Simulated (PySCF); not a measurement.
## C4H9BO: NMR shielding calculation

C4H9BO, SMILES C=CB(C)OC, computed with GIAO B3LYP/pcSseg-1 NMR shielding, non-relativistic, gas phase (PySCF 2.14.0).

The geometry comes from this level: GFN2-xTB. Figures and captions count atoms from 1; the log counts them from 0 in places.

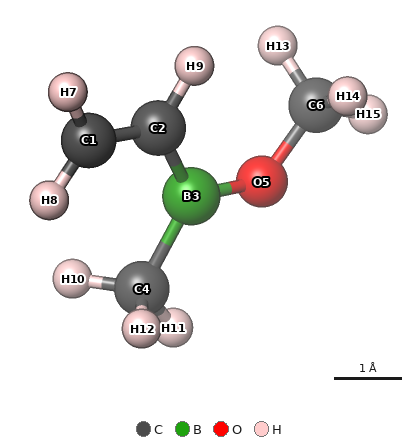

Fig. 1: The structure as given in the input (ball-and-stick view, seen at a tilt; atoms are numbered from 1 in the order of the input).

**Results in brief**

```csv
quantity,value
outcome,converged
total energy,−257.931738 hartree
HOMO,−7.70 eV
LUMO,−1.17 eV
dipole moment,1.65 D
"isotropic shielding, C",34.2 to 178.8 ppm
"isotropic shielding, B",53.0 ppm
"isotropic shielding, O",176.2 ppm
"isotropic shielding, H",25.3 to 31.6 ppm
hardware,"1 CPU thread, shared host"
wall time,17 s
peak memory,0.73 GiB
```

**The input**
```
{"job": {"kind": "nmr", "xc": "B3LYP", "basis": "pcSseg-1", "pop": false}, "charge": 0, "multiplicity": 1}
C      1.797888    -1.370225     0.391566
C      0.521414    -1.032840     0.246908
B      0.002514     0.427746    -0.035934
C      1.012313     1.650243    -0.172901
O     -1.295102     0.733658    -0.176657
C     -2.368764    -0.170509    -0.097312
H      2.117810    -2.383697     0.584775
H      2.584730    -0.637144     0.321736
H     -0.208156    -1.833401     0.332825
H      1.717770     1.491314    -0.985324
H      0.488926     2.582180    -0.364728
H      1.600429     1.779105     0.732856
H     -2.292868    -0.940034    -0.870280
H     -2.403793    -0.655089     0.882074
H     -3.289294     0.396251    -0.247770
```

The first line tells a small driver script what to run in PySCF; the rest is the geometry in Å.

Run as:
```bash
OMP_NUM_THREADS=1 python <driver script> task.json out
```

**What the program printed**
```
coarse grid: 12096 points
cycle   1  E = -257.7632339875  dE =  5.226e-01  |g| = 7.298e-01  |ddm| = 3.242e+00
cycle   2  E = -257.6240019387  dE =  1.392e-01  |g| = 1.121e+00  |ddm| = 1.469e+00
cycle   3  E = -257.8687846493  dE = -2.448e-01  |g| = 1.808e-01  |ddm| = 9.986e-01
cycle   4  E = -257.8755096190  dE = -6.725e-03  |g| = 3.230e-02  |ddm| = 1.419e-01
cycle   5  E = -257.8757500004  dE = -2.404e-04  |g| = 8.203e-03  |ddm| = 2.603e-02
cycle   6  E = -257.8757603959  dE = -1.040e-05  |g| = 4.878e-03  |ddm| = 8.855e-03
cycle   7  E = -257.8757664664  dE = -6.070e-06  |g| = 8.163e-04  |ddm| = 3.993e-03
final grid: 115600 points
cycle   8  E = -257.9317245175  dE = -4.322e-05  |g| = 7.574e-03  |ddm| = 2.714e-02
cycle   9  E = -257.9317170206  dE =  7.497e-06  |g| = 9.644e-03  |ddm| = 1.185e-02
cycle  10  E = -257.9317380356  dE = -2.102e-05  |g| = 1.521e-03  |ddm| = 6.703e-03
cycle  11  E = -257.9317384712  dE = -4.355e-07  |g| = 1.411e-04  |ddm| = 1.050e-03
cycle  12  E = -257.9317384747  dE = -3.581e-09  |g| = 4.500e-05  |ddm| = 1.247e-04
cycle  13  E = -257.9317384751  dE = -3.573e-10  |g| = 2.640e-05  |ddm| = 5.713e-05
```

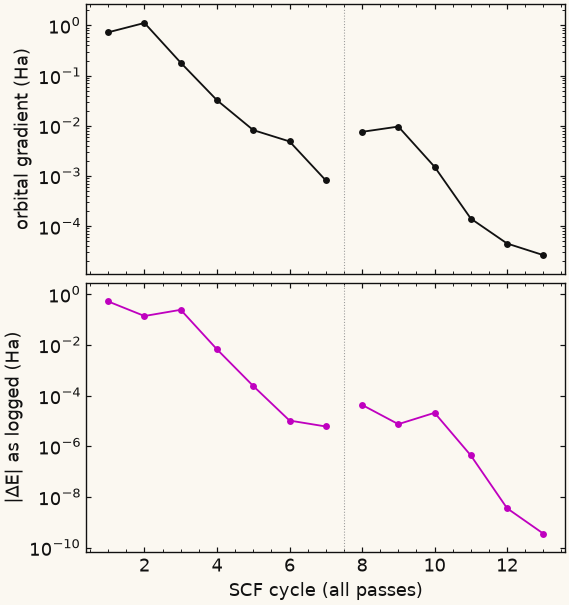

Fig. 2: Convergence of the self-consistent field: orbital gradient and size of the energy change against the SCF cycle. The dotted line marks the change from a coarse to the final integration grid. The first 7 cycles use a coarse grid, the final grid takes over at cycle 8, and the field converges after 13 cycles in all.

```
converged SCF energy = -257.9317384751

GIAO shielding tensors (ppm)
atom      isotropic    diamagn.    paramagn.     s11        s22        s33       span
  0 C       34.230     254.321    -220.091    -94.561     36.731    160.520    255.080
  1 C       40.987     260.571    -219.585    -81.083     27.045    176.998    258.080
  2 B       52.982     193.169    -140.187     21.396     46.866     90.684     69.288
  3 C      178.781     252.699     -73.918    166.852    178.273    191.219     24.367
  4 O      176.154     393.903    -217.749     15.530    165.844    347.089    331.559
  5 C      126.030     242.978    -116.948    100.643    101.139    176.309     75.666
  6 H       25.318      29.715      -4.396     22.448     25.069     28.439      5.991
  7 H       25.497      32.792      -7.295     22.305     24.778     29.408      7.103
  8 H       25.390      34.165      -8.775     21.950     24.552     29.668      7.718
  9 H       31.317      31.877      -0.560     27.545     29.877     36.529      8.984
 10 H       31.597      31.410       0.187     27.630     30.280     36.882      9.251
 11 H       31.319      31.791      -0.472     27.545     29.885     36.526      8.980
 12 H       27.739      29.812      -2.073     24.396     25.827     32.995      8.599
 13 H       27.734      29.756      -2.022     24.380     25.855     32.968      8.588
 14 H       27.642      27.706      -0.063     23.762     26.357     32.808      9.046
```

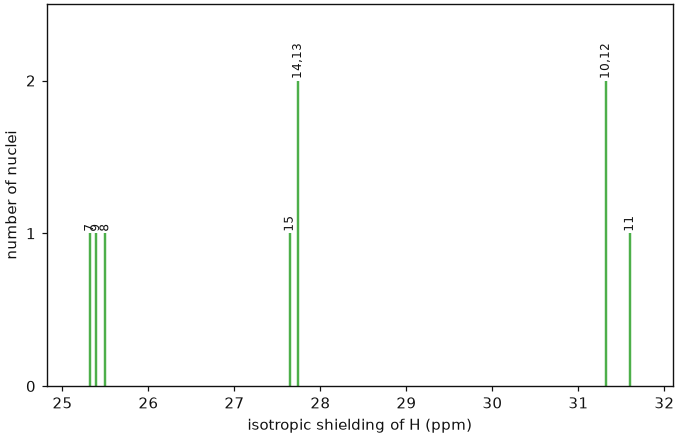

Fig. 3: Isotropic shieldings of the hydrogen nuclei in this fixed geometry, labelled by atom number; shielding grows to the right, so chemical shift grows to the left. The least shielded is H7 (25.3 ppm), the most shielded H11 (31.6 ppm).

Hardware: one thread of Intel Xeon Platinum 8488C. The machine was shared with other jobs.
